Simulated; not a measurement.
# Si24H16C4 slab: levels of theory

The task, for Si24H16C4 slab: compare levels of theory; the runs are relaxing the atoms and single point.

Method: DFT PBE, scalar-relativistic, plane waves, PAW, and further levels as typed in the inputs.

**1. The starting structure**

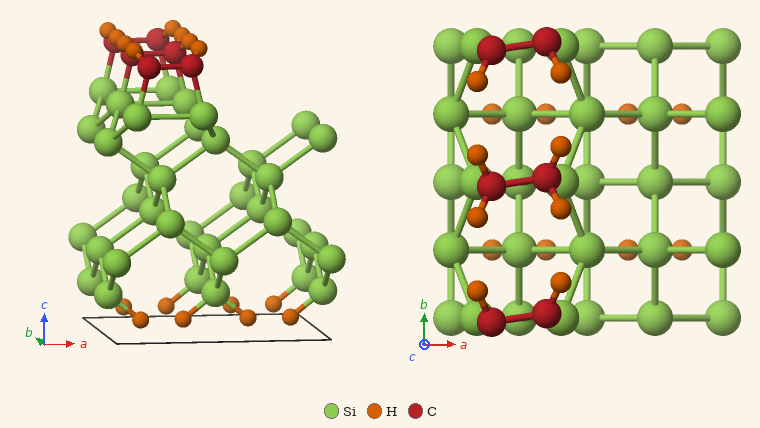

Start, viewed from the side (left, normal up) and from above (right); silicon green, hydrogen orange, carbon red. Atoms on the faces are drawn again on the opposite ones.

Coordinates:

```cif
data_structure
_symmetry_space_group_name_H-M 'P 1'
_symmetry_Int_Tables_number 1
_cell_length_a 7.6806
_cell_length_b 7.6806
_cell_length_c 22.8087
_cell_angle_alpha 90.000
_cell_angle_beta 90.000
_cell_angle_gamma 90.000
_cell_volume 1345.52
loop_
_atom_site_label
_atom_site_type_symbol
_atom_site_fract_x
_atom_site_fract_y
_atom_site_fract_z
_atom_site_occupancy
Si1 Si 0.09506 0.00000 0.65583 1
Si2 Si 0.09506 0.50000 0.65583 1
Si3 Si 0.40494 0.00000 0.65583 1
Si4 Si 0.40494 0.50000 0.65583 1
Si5 Si 0.00000 0.25000 0.60727 1
Si6 Si 0.00000 0.75000 0.60727 1
Si7 Si 0.50000 0.25000 0.60727 1
Si8 Si 0.50000 0.75000 0.60727 1
Si9 Si 0.25000 0.25000 0.54774 1
Si10 Si 0.25000 0.75000 0.54774 1
Si11 Si 0.75000 0.25000 0.54774 1
Si12 Si 0.75000 0.75000 0.54774 1
Si13 Si 0.25000 0.00000 0.48821 1
Si14 Si 0.25000 0.50000 0.48821 1
Si15 Si 0.75000 0.00000 0.48821 1
Si16 Si 0.75000 0.50000 0.48821 1
Si17 Si 0.00000 0.00000 0.42868 1
Si18 Si 0.00000 0.50000 0.42868 1
Si19 Si 0.50000 0.00000 0.42868 1
Si20 Si 0.50000 0.50000 0.42868 1
Si21 Si 0.00000 0.25000 0.36916 1
Si22 Si 0.00000 0.75000 0.36916 1
Si23 Si 0.50000 0.25000 0.36916 1
Si24 Si 0.50000 0.75000 0.36916 1
H1 H 0.84897 0.25000 0.32882 1
H2 H 0.15103 0.25000 0.32882 1
H3 H 0.84897 0.75000 0.32882 1
H4 H 0.15103 0.75000 0.32882 1
H5 H 0.34897 0.25000 0.32882 1
H6 H 0.65103 0.25000 0.32882 1
H7 H 0.34897 0.75000 0.32882 1
H8 H 0.65103 0.75000 0.32882 1
C1 C 0.14845 0.98438 0.73387 1
C2 C 0.35155 0.01562 0.73387 1
H9 H 0.09637 0.09895 0.75580 1
H10 H 0.09637 0.86980 0.75580 1
H11 H 0.40363 0.13020 0.75580 1
H12 H 0.40363 0.90105 0.75580 1
C3 C 0.14845 0.48438 0.73387 1
C4 C 0.35155 0.51562 0.73387 1
H13 H 0.09637 0.59895 0.75580 1
H14 H 0.09637 0.36980 0.75580 1
H15 H 0.40363 0.63020 0.75580 1
H16 H 0.40363 0.40105 0.75580 1
```

**2. Relaxing the atoms: Si24H16C4 slab, no spin**

The input, input.yaml:

```yaml
crystal:
  lattice:
    - [7.6805938572, 0.0, 0.0]
    - [0.0, 7.6805938572, 0.0]
    - [0.0, 0.0, 22.80875]
  atoms:
    - { symbol: Si, position: [0.0950640638, 0.0, 0.6558338357] }
    - { symbol: Si, position: [0.0950640638, 0.5, 0.6558338357] }
    - { symbol: Si, position: [0.4049359362, 0.0, 0.6558338357] }
    - { symbol: Si, position: [0.4049359362, 0.5, 0.6558338357] }
    - { symbol: Si, position: [0.0, 0.25, 0.607266948] }
    - { symbol: Si, position: [0.0, 0.75, 0.607266948] }
    - { symbol: Si, position: [0.5, 0.25, 0.607266948] }
    - { symbol: Si, position: [0.5, 0.75, 0.607266948] }
    - { symbol: Si, position: [0.25, 0.25, 0.5477393544] }
    - { symbol: Si, position: [0.25, 0.75, 0.5477393544] }
    - { symbol: Si, position: [0.75, 0.25, 0.5477393544] }
    - { symbol: Si, position: [0.75, 0.75, 0.5477393544] }
    - { symbol: Si, position: [0.25, 0.0, 0.4882117608] }
    - { symbol: Si, position: [0.25, 0.5, 0.4882117608] }
    - { symbol: Si, position: [0.75, 0.0, 0.4882117608] }
    - { symbol: Si, position: [0.75, 0.5, 0.4882117608] }
    - { symbol: Si, position: [0.0, 0.0, 0.4286841673] }
    - { symbol: Si, position: [0.0, 0.5, 0.4286841673] }
    - { symbol: Si, position: [0.5, 0.0, 0.4286841673] }
    - { symbol: Si, position: [0.5, 0.5, 0.4286841673] }
    - { symbol: Si, position: [0.0, 0.25, 0.3691565737] }
    - { symbol: Si, position: [0.0, 0.75, 0.3691565737] }
    - { symbol: Si, position: [0.5, 0.25, 0.3691565737] }
    - { symbol: Si, position: [0.5, 0.75, 0.3691565737] }
    - { symbol: H, position: [-0.1510299882, 0.25, 0.3288211761] }
    - { symbol: H, position: [0.1510299882, 0.25, 0.3288211761] }
    - { symbol: H, position: [-0.1510299882, 0.75, 0.3288211761] }
    - { symbol: H, position: [0.1510299882, 0.75, 0.3288211761] }
    - { symbol: H, position: [0.3489700118, 0.25, 0.3288211761] }
    - { symbol: H, position: [0.6510299882, 0.25, 0.3288211761] }
    - { symbol: H, position: [0.3489700118, 0.75, 0.3288211761] }
    - { symbol: H, position: [0.6510299882, 0.75, 0.3288211761] }
    - { symbol: C, position: [0.1484453527, -0.0156237919, 0.7338740615] }
    - { symbol: C, position: [0.3515546473, 0.0156237919, 0.7338740615] }
    - { symbol: H, position: [0.0963660464, 0.098950682, 0.7557954732] }
    - { symbol: H, position: [0.0963660464, -0.1301982657, 0.7557954732] }
    - { symbol: H, position: [0.4036339536, 0.1301982657, 0.7557954732] }
    - { symbol: H, position: [0.4036339536, -0.098950682, 0.7557954732] }
    - { symbol: C, position: [0.1484453527, 0.4843762081, 0.7338740615] }
    - { symbol: C, position: [0.3515546473, 0.5156237919, 0.7338740615] }
    - { symbol: H, position: [0.0963660464, 0.598950682, 0.7557954732] }
    - { symbol: H, position: [0.0963660464, 0.3698017343, 0.7557954732] }
    - { symbol: H, position: [0.4036339536, 0.6301982657, 0.7557954732] }
    - { symbol: H, position: [0.4036339536, 0.401049318, 0.7557954732] }
scf:
  occupations: { method: gaussian, width: 0.05 }
output:
  forces: true
  write_density: true
  write_potential: true
  elf: true
  volumetric_format: npy
hamiltonian:
  xc: pbe
kpoints:
  mp_grid: { grid: [3, 3, 1] }
efield:
  axis: 3
  dipole_correction: true
relax:
  f_tol: 0.008
  max_steps: 100
  constraints: [{ sites: [20, 21, 22, 23, 24, 25, 26, 27, 28, 29, 30, 31] }]
```

Run with:

```console
dft run input.yaml --threads 8 --pin off --max-ram 12288MiB --backend cpu --events-out ev --progress --plain --runs-dir out
```

The log of the run:

```text
Warning: RAYON_NUM_THREADS=8 ignored (pool sized by the plan → 8); use --threads N
Engine: dft, aarch64-unknown-linux-gnu
Pseudopotentials: kind: paw
Pseudopotential: Si, paw, valence charge 4, recommended cutoff 420 eV (normal), Si.paw
Pseudopotential: H, paw, valence charge 1, recommended cutoff 420 eV (normal), H.paw
Pseudopotential: C, paw, valence charge 4, recommended cutoff 420 eV (normal), C.paw
Functional definition: PBE
  parameter kappa = 0.804
  parameter beta = 0.06672455060314922
  exchange = pbe_x(kappa = kappa, mu = beta*pi^2/3)
  correlation = pbe_c(beta = beta)
Crystal: 44 atoms, lattice volume = 1345.523 Å³
Basis set: ecut = 420 eV, 26273 PW (Γ), exchange–correlation on 108×108×320 points (8 copies of the dense FFT grid, shifted against one another)
Bands: 108, of which v1, the nominal top of the filled ones, is band 64 counted from 1 (63 counted from 0)
Symmetry: 4 space group operations
Space group: P2 (ITA 3), of the structure as read, at distance tolerance 1.1e-4 Å
k-points: 5 of 9
Non-local potential: Si, projectors of the file, l = 0: 2, l = 1: 2, l = 2: 2
Non-local potential: H, projectors of the file, l = 0: 2, l = 1: 1
Non-local potential: C, projectors of the file, l = 0: 2, l = 1: 2, l = 2: 1
PAW form: soft (Blöchl's): semilocal exchange-correlation on the pseudo side does not see the compensation charge
PAW one-centre angular grid: Si, 110 points (default); XC on 64 Gauss nodes
PAW one-centre angular grid: H, 110 points (default); XC on 64 Gauss nodes
PAW one-centre angular grid: C, 110 points (default); XC on 64 Gauss nodes
Initial density: superposition of atomic densities (neutral atoms: chi_scale 0, normalization atom), corrected by the library's trained network
Initial wavefunctions: pseudopotential atomic-orbital guess
Functional: x = pbe(κ = 0.804, μ = 0.2195149727645171), c = pbe(β = 0.06672455060314922)
SCF iter   1: F=—  HF=-16513.161706 eV  |F-HF|=—  |Δ(HF+E_count)|=         —  Δρ=2.27e-3  dr2=2.04e-1  ethr=1.77e-3  p=0.247 e·Å  D=3.32e-2 V/Å  ΔV_dip=-0.76 eV  dr2_dipole=1.11e-2  V_vac-E_F(+/−)=3.57/4.33 eV  ⟨swp⟩=8.4  Hψ=3117  notcnv=0  defer=78
efield: sawtooth ramp at fractional position 0.9923 (placed from the atoms, in the widest stretch of the axis that holds none; the zero of the levels goes with the place), width 0.1000; the density the first Hamiltonian is built on has a dipole p = 0.247 e·Å; the dipole correction subtracts the counter field D = 3.32e-2 V/Å, which shifts the + side's vacuum level by -0.76 eV against the − side's; the planar-averaged density in the ramp window peaks in size at 4.6e-5 e/Å³
preconditioner: auto → Resta (q_TF=auto, 1.843 Å⁻¹)  ε∞=2.5  [insulator: Δε(μ)=1.188 eV  Ē_g=9.303 eV  σ=0.050 eV  W_gap=1.00  n_scr=136 (ndim 8)  ℏωp=11.5 eV  f_vac=0.494  D(μ)=0.00/eV (n_scr^D=0)  ε∞_Penn≈2.5  vacuum switching on, ρ_ref=6.3e-3 e/Å³]
SCF iter   2: F=—  HF=-16513.145146 eV  |F-HF|=—  |Δ(HF+E_count)|=   1.66e-2  Δρ=1.06e-3  dr2=4.53e-2  ethr=1.60e-4  p=0.339 e·Å  D=4.55e-2 V/Å  ΔV_dip=-1.04 eV  dr2_dipole=1.70e-3  V_vac-E_F(+/−)=3.54/4.58 eV  ⟨swp⟩=3.0  Hψ=874  notcnv=0  defer=190
SCF iter   3: F=—  HF=-16513.144959 eV  |F-HF|=—  |Δ(HF+E_count)|=   1.87e-4  Δρ=5.62e-4  dr2=9.49e-3  ethr=3.54e-5  p=0.320 e·Å  D=4.31e-2 V/Å  ΔV_dip=-0.98 eV  dr2_dipole=3.35e-3  V_vac-E_F(+/−)=3.49/4.47 eV  ⟨swp⟩=2.0  Hψ=502  notcnv=0  defer=190
SCF iter   4: F=—  HF=-16513.147905 eV  |F-HF|=—  |Δ(HF+E_count)|=   2.95e-3  Δρ=3.74e-4  dr2=1.31e-2  ethr=7.42e-6  p=0.382 e·Å  D=5.13e-2 V/Å  ΔV_dip=-1.17 eV  dr2_dipole=3.13e-3  V_vac-E_F(+/−)=3.36/4.53 eV  ⟨swp⟩=2.0  Hψ=497  notcnv=0  defer=190
SCF iter   5: F=—  HF=-16513.146833 eV  |F-HF|=—  |Δ(HF+E_count)|=   1.07e-3  Δρ=1.18e-4  dr2=4.46e-4  ethr=7.42e-6  p=0.372 e·Å  D=5.00e-2 V/Å  ΔV_dip=-1.14 eV  dr2_dipole=9.67e-6  V_vac-E_F(+/−)=3.37/4.51 eV  ⟨swp⟩=1.6  Hψ=544  notcnv=0  defer=191
[... 72 lines left out ...]
  atom  32  H     -0.12128650     0.00077962    -0.04139838
  atom  33  C      0.00028470    -0.00760568    -0.00110621
  atom  34  C     -0.00028470     0.00760568    -0.00110621
  atom  35  H      0.00423489    -0.00068636     0.00216396
  atom  36  H      0.00155211     0.00110178     0.00140445
  atom  37  H     -0.00155211    -0.00110178     0.00140445
  atom  38  H     -0.00423489     0.00068636     0.00216396
  atom  39  C      0.00028470    -0.00760568    -0.00110621
  atom  40  C     -0.00028470     0.00760568    -0.00110621
  atom  41  H      0.00423489    -0.00068636     0.00216396
  atom  42  H      0.00155211     0.00110178     0.00140445
  atom  43  H     -0.00155211    -0.00110178     0.00140445
  atom  44  H     -0.00423489     0.00068636     0.00216396
  max |Σ_I F_I| component: 8.61e-5 eV/Å
--- Band table (eV; the first three rows and the last of 5) ---
[... 4 lines left out ...]
--- Relaxed structure (20 steps of the walk, 16 accepted, 0 SCFs on fresh bases) ---
  F+E_penalty+E_count = -16514.21038866 eV   max|allowed force component| = 7.606e-3 eV/Å
  atoms:
    - { symbol: Si, position: [0.09622629307961696, 0.0007349736410795611, 0.6600207724386907] }
    - { symbol: Si, position: [0.09622629307961696, 0.5007349736410796, 0.6600207724386907] }
    - { symbol: Si, position: [0.4037737069203831, -0.0007349736410795608, 0.6600207724386907] }
    - { symbol: Si, position: [0.4037737069203831, 0.49926502635892045, 0.6600207724386907] }
    - { symbol: Si, position: [0.007848179777199062, 0.25021608587828853, 0.6092370860161577] }
    - { symbol: Si, position: [0.007848179777199062, 0.7502160858782885, 0.6092370860161577] }
    - { symbol: Si, position: [0.492151820222801, 0.24978391412171144, 0.6092370860161577] }
    - { symbol: Si, position: [0.492151820222801, 0.7497839141217114, 0.6092370860161577] }
    - { symbol: Si, position: [0.25, 0.25, 0.5448058777412029] }
    - { symbol: Si, position: [0.25, 0.7499999999999999, 0.5448058777412029] }
    - { symbol: Si, position: [0.7499999999999999, 0.25, 0.552406403958223] }
    - { symbol: Si, position: [0.7499999999999999, 0.7499999999999999, 0.552406403958223] }
    - { symbol: Si, position: [0.25, -2.6642478484826787e-35, 0.4859425207383165] }
    - { symbol: Si, position: [0.25, 0.5, 0.4859425207383165] }
    - { symbol: Si, position: [0.7499999999999999, -4.200108372902106e-34, 0.4909514209614865] }
    - { symbol: Si, position: [0.7499999999999999, 0.5, 0.4909514209614865] }
    - { symbol: Si, position: [-0.0028972120773517415, -5.974586447010738e-5, 0.42833048998415063] }
    - { symbol: Si, position: [-0.0028972120773517415, 0.49994025413552984, 0.42833048998415063] }
    - { symbol: Si, position: [0.5028972120773517, 5.9745864470107367e-5, 0.42833048998415063] }
    - { symbol: Si, position: [0.5028972120773517, 0.5000597458644701, 0.42833048998415063] }
    - { symbol: Si, position: [0.0, 0.25, 0.3691565737] }
    - { symbol: Si, position: [0.0, 0.7499999999999999, 0.3691565737] }
    - { symbol: Si, position: [0.5, 0.25, 0.3691565737] }
    - { symbol: Si, position: [0.5, 0.7499999999999999, 0.3691565737] }
    - { symbol: H, position: [-0.1510299882, 0.25, 0.32882117610000006] }
    - { symbol: H, position: [0.1510299882, 0.25, 0.32882117610000006] }
    - { symbol: H, position: [-0.1510299882, 0.7499999999999999, 0.32882117610000006] }
    - { symbol: H, position: [0.1510299882, 0.7499999999999999, 0.32882117610000006] }
    - { symbol: H, position: [0.3489700117999999, 0.25, 0.32882117610000006] }
    - { symbol: H, position: [0.6510299882, 0.25, 0.32882117610000006] }
    - { symbol: H, position: [0.3489700117999999, 0.7499999999999999, 0.32882117610000006] }
    - { symbol: H, position: [0.6510299882, 0.7499999999999999, 0.32882117610000006] }
    - { symbol: C, position: [0.14954663201892268, 0.014427394760166575, 0.7436700362697639] }
    - { symbol: C, position: [0.35045336798107735, -0.014427394760166573, 0.7436700362697639] }
    - { symbol: H, position: [0.11606230176973681, 0.1459383280874087, 0.7587415657624278] }
    - { symbol: H, position: [0.07871034384747275, -0.07729975296810868, 0.771871158933343] }
    - { symbol: H, position: [0.4212896561525271, 0.07729975296810868, 0.771871158933343] }
    - { symbol: H, position: [0.3839376982302631, -0.14593832808740873, 0.7587415657624278] }
    - { symbol: C, position: [0.14954663201892268, 0.5144273947601665, 0.7436700362697639] }
    - { symbol: C, position: [0.35045336798107735, 0.4855726052398333, 0.7436700362697639] }
    - { symbol: H, position: [0.11606230176973681, 0.6459383280874086, 0.7587415657624278] }
    - { symbol: H, position: [0.07871034384747275, 0.4227002470318914, 0.771871158933343] }
    - { symbol: H, position: [0.4212896561525271, 0.5772997529681085, 0.771871158933343] }
    - { symbol: H, position: [0.3839376982302631, 0.35406167191259136, 0.7587415657624278] }
```

It took 2.9 min on 8 threads of Arm Neoverse V1, shared host; peak memory 3.6 GiB.

Relaxation path:

```csv
step,E - E(step 1) (eV/cell),largest force component (eV/Å)
1,0.0000,1.8801
2,-0.9056,0.9266
3,-1.0365,0.3348
4,-1.0516,0.1055
5,-1.0534,0.0190
6,-1.0535,0.0030
7,-1.0537,0.0232
8,-1.0539,0.1196
9,-1.0552,0.0844
10,-1.0589,0.0100
11,-1.0589,0.0100
12,-1.0506,0.2786
13,-1.0589,0.0116
14,-1.0590,0.0051
15,-1.0618,0.0346
16,-1.0604,0.1084
17,-1.0612,0.0840
18,-1.0626,0.0052
19,-1.0629,0.0112
20,-1.0630,0.0076
```

Step 1 is the start. Steps 12, 13, 16, 17 were tried and not accepted.

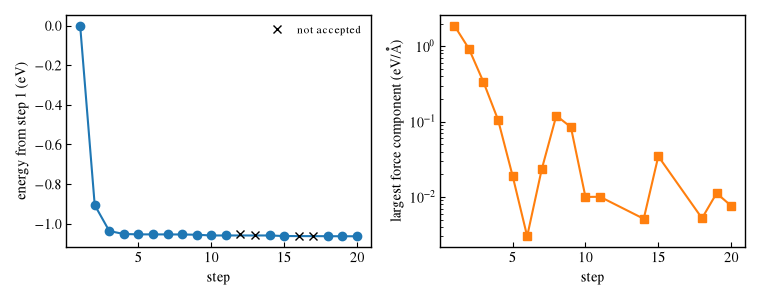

Energy and largest force along the relaxation.

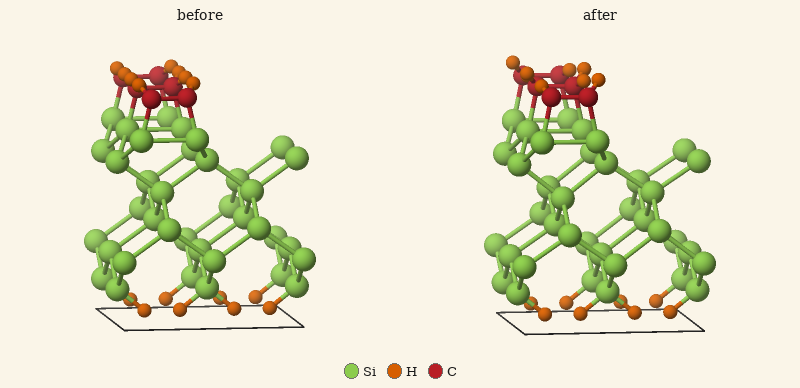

The structure before (left) and after (right) the relaxation, drawn at the same scale.

The cell repeats along c, and a dipole correction in the vacuum removes the field between the copies.

Atoms 21, 22, 23, 24, 25, 26, 27, 28, 29, 30, 31, 32 (counted from 1; the input counts from 0) are held at their places.

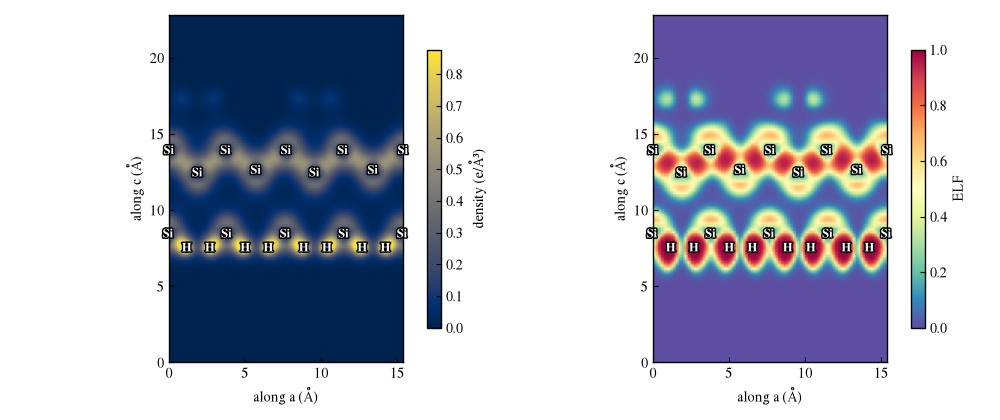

Density (left) and ELF (right) in a lattice plane of the grid's cell (edges 7.68 and 22.81 Å, at 0.250 of the third edge), which holds Si and H. Only atoms in the plane are labelled; the density scale stops at 0.88 e/Å³. Both are smooth fields of the valence electrons: close to the nuclei they are not physical.

The highest ELF values outside the cores: 1.00 at H; 0.96 on the Si–Si line, 1.1 Å from Si; 0.95 on the C–Si line, 1.0 Å from C.

(Part 1 of 2 ends here.)
